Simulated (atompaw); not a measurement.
## Pseudopotential generation for Ra

Radium (Ra, Z = 88), core [Xe] 4f14 5d10, reference valence 6s2 6p6 6d0 7s2 7p0, valence charge 10. Computed at this level: PAW (atompaw) potential, PBE, scalar-relativistic, made with atompaw 4.2.0.5.

**Input file**
```
Ra 88
GGA-PBE scalarrelativistic loggrid 2001 logderivrange -5 5 251
7 7 6 4 0 0
7 1 0
6 2 0
0 0 0
c
c
c
c
c
v
v
c
c
c
c
v
v
c
c
c
v
c
2
3.00 2.55 2.95 2.10
n
n
y
4.5
n
custom rrkj gramschmidtortho besselshape
3 0 vpsmatchnc
2.00
2.55
3.00
2.90
3.00
3.00
```

The lines that ask for output files, and the closing END, are left off the end of the input.

Command:
```bash
atompaw < Ra.input > Ra.log
```

**Log**
```
 Completed calculations for Ra (AE)

 Exchange-correlation type: GGA, Perdew-Burke-Ernzerhof

 Radial integration grid is logarithmic
 r0 =   7.8597703E-05 h =   6.9165979E-03   n =      2001 rmax =   8.0000000E+01

 Scalar relativistic calculation

 AEatom converged in  36 iterations
   nz     =  88.00
   delta  =       1.232015575031E-14

 All Electron Orbital energies:
  n  l      occupancy      energy
  1  0      2.0000000E+00 -7.6618025E+03
  2  0      2.0000000E+00 -1.4080452E+03
  3  0      2.0000000E+00 -3.4927086E+02
  4  0      2.0000000E+00 -8.5692218E+01
  5  0      2.0000000E+00 -1.7819985E+01
  6  0      2.0000000E+00 -2.5699437E+00
  7  0      2.0000000E+00 -2.4119786E-01
  2  1      6.0000000E+00 -1.1857712E+03
  3  1      6.0000000E+00 -2.8685946E+02
  4  1      6.0000000E+00 -6.5281964E+01
  5  1      6.0000000E+00 -1.1731814E+01
  6  1      6.0000000E+00 -1.2185622E+00
  7  1      0.0000000E+00 -7.4135745E-02
  3  2      1.0000000E+01 -2.2914827E+02
  4  2      1.0000000E+01 -4.3533717E+01
  5  2      1.0000000E+01 -5.0862537E+00
  6  2      0.0000000E+00 -9.6418988E-02
  4  3      1.4000000E+01 -2.0028530E+01

 Total energy
   Total                    :   -49948.62500688528235

 ---
 Completed calculations for Ra (SC)

 Exchange-correlation type: GGA, Perdew-Burke-Ernzerhof

 Radial integration grid is logarithmic
 r0 =   7.8597703E-05 h =   6.9165979E-03   n =      2001 rmax =   8.0000000E+01

 Scalar relativistic calculation

 SCatom converged in   4 iterations
   nz     =  88.00
   delta  =       2.976693095902E-14

 Valence Electron Orbital energies:
  n  l      occupancy      energy
   6  0      2.0000000E+00 -2.5699437E+00
   7  0      2.0000000E+00 -2.4119787E-01
   6  1      6.0000000E+00 -1.2185622E+00
   7  1      0.0000000E+00 -7.4135746E-02
   6  2      0.0000000E+00 -9.6418989E-02

 Total energy
   Total                    :   -49948.62500685080886
   Valence                  :     -910.78251822402956

 PAW parameters:
       lmax =            2
         rc =    3.0148020275862750
        irc =         1527
   rc_shape =    2.5536689001863677
    rc_vloc =    2.9528884454607032
    rc_core =    2.1040410237110052
   Vloc: VPS match (norm-conservation) with l= 3;e=   0.0000E+00
   Projector type: RRKJ pseudization + Gram-Schmidt ortho.
   Bessel compensation charge shape zeroed at   2.5537E+00

 Number of basis functions     6
 No.   n  nodes  l      Energy         Cp coeff         Occ
  1    6    5    0   -0.2569944E+01  0.1000000E+01  0.2000000E+01
  2    7    6    0   -0.2411979E+00  0.1443332E-02  0.2000000E+01
  3    6    4    1   -0.1218562E+01  0.1000000E+01  0.6000000E+01
  4    7    5    1   -0.7413575E-01 -0.4705354E-01  0.0000000E+00
  5    6    3    2   -0.9641899E-01  0.1000000E+01  0.0000000E+00
  6  999    4    2    0.4500000E+01  0.4180181E+00  0.0000000E+00

 Eigenvalues of overlap operator (in the basis of projectors):
    1        4.88544992E-02
    2        1.00294509E-01
    3        2.20818496E-01
    4        1.41340443E+01
    5        2.77262623E+01
    6        5.65536234E+02

 Orbital leakage outside PAW augmentation regions
   orb  is_core?  %out_of_sphere
   1 0    T           0.00
   2 0    T           0.00
   3 0    T           0.00
   4 0    T           0.00
   5 0    T           0.00
   6 0    F           1.91
   7 0    F          88.57
   2 1    T           0.00
   3 1    T          -0.00
   4 1    T           0.00
   5 1    T           0.00
   6 1    F          10.57
   7 1    F          96.77
   3 2    T           0.00
   4 2    T           0.00
   5 2    T           0.01
   6 2    F          71.37
   4 3    T           0.00

 Summary of PAW energies
   Total valence energy     :   -910.78281987564105
   Smooth energy            :     -8.27445790392816
   One center               :   -902.50836197171293
   Smooth kinetic           :     14.21848002927454
   Vloc energy              :    -26.96691013115710
   Smooth exch-corr         :    -12.16048057387766
   One-center xc            :   -860.36402936277409
```

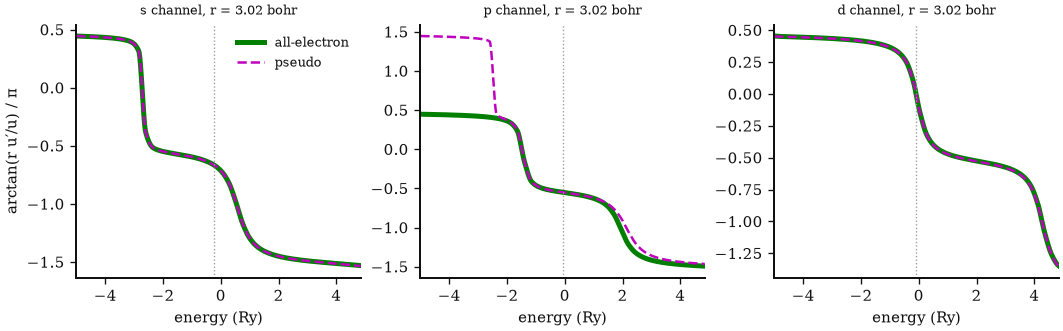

Figure 1. Unwrapped phase arctan(r u′/u) in units of π against energy, all-electron (solid) and pseudo (dashed); the pseudo phase is matched to the all-electron one at the reference energy. Here u = r R(r). A near-vertical step is a level narrower than the spacing of the points behind the curves. The dotted line marks the reference energy of the channel.

- Ghost states: Going away from the reference energies, the phases part by more than π/2 in: p at about -2.5 Ry (below its reference energy, pseudo phase higher, at the flagged ghost). Such a step is either a state that only one of the two atoms has or an ordinary level shifted in energy. The separate test gives: ghost states below the valence levels: s at -338.5 eV, p at -33.1 eV. The other bound ghosts lie below the range of the plot.
- Range over which the phases agree within 0.05 rad: s: over the whole range drawn; p: between about -2.1 and 1.3 Ry; d: over the whole range drawn.

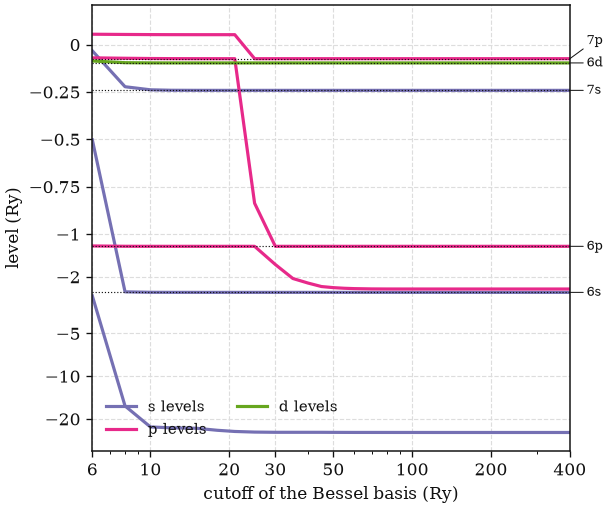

Figure 2. The pseudo-atom Hamiltonian at the reference potential is diagonalised in spherical Bessel functions (20 bohr box) up to the cutoff. Curves: the lowest levels of each channel that holds a bound state. Dotted lines: the all-electron valence levels.

- Ghost states: below the valence levels: s at -338.5 eV, p at -33.1 eV. A ghost is a state of the pseudo-atom that lies below a valence level of its channel, or is bound in a channel without one, and matches no all-electron valence level; bound levels above the valence ones can be real empty states. In Ry: s -24.88, p -2.43.
- Onset of the ghost: the lowest s curve lies clearly below the lowest valence level of its channel already at the lowest cutoff, 6 Ry, and ends at -24.88 Ry.
- All-electron valence levels: 6s: -2.57 Ry; 7s: -0.24 Ry; 6p: -1.22 Ry; 7p: -0.07 Ry; 6d: -0.10 Ry.

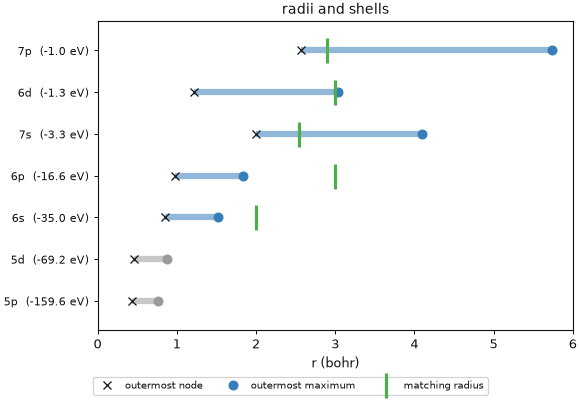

Figure 3. Outer shells of the all-electron reference atom: each bar runs from the outermost node (or the nucleus) to the outermost maximum of u(r); the tick is the radius chosen for the pseudo-wave. Shells without a tick have no pseudo-wave of their own. Levels, nodes and maxima are from ld1.x, scalar-relativistic.

- Radii against the shells: 6s: 2.00 bohr, outside the maximum; 6p: 3.00 bohr, outside the maximum; 7s: 2.55 bohr, between node and maximum; 6d: 3.00 bohr, between node and maximum; 7p: 2.90 bohr, between node and maximum.

**Key numbers**

- outcome: generated, with a ghost state
- cutoffs needed: 12 Ry and 18 Ry (the cutoffs, on a coarse ladder, from which the occupation-weighted sum of valence levels, in a spherical-Bessel basis at the reference potential, stays within 10 and 1 mRy of its value at 400 Ry); ghost states and empty shells don't enter this sum
- ghost test: ghost states below the valence levels: s at -338.5 eV, p at -33.1 eV (spherical-Bessel basis up to 400 Ry, 20 bohr box)
- lowest eigenvalue of the overlap operator S in a Bessel basis (separate test): 0.023 (p channel)
- overlap eigenvalues printed by atompaw (projector basis): 0.0489, 0.1, 0.221, 14.1, 27.7, 566
- share of each valence orbital outside the PAW sphere: 6s 2 %, 7s 89 %, 6p 11 %, 7p 97 %, 6d 71 %
- range over which the phases arctan(r u′/u) at the test radius agree within 0.05 rad (a looser test near the poles than one of phase shifts): s: over the whole range computed; p: between about -2.1 and 1.3 Ry; d: over the whole range computed
- valence energy, all-electron and PAW: −910.7825 and −910.7828 Ry
- hardware: 1 CPU thread, shared host
- wall time: 13 s

**Remarks**

The potential has a bound ghost state, so it can't be used as it stands. The overlap operator is close to singular, which makes the set fragile in plane-wave runs.
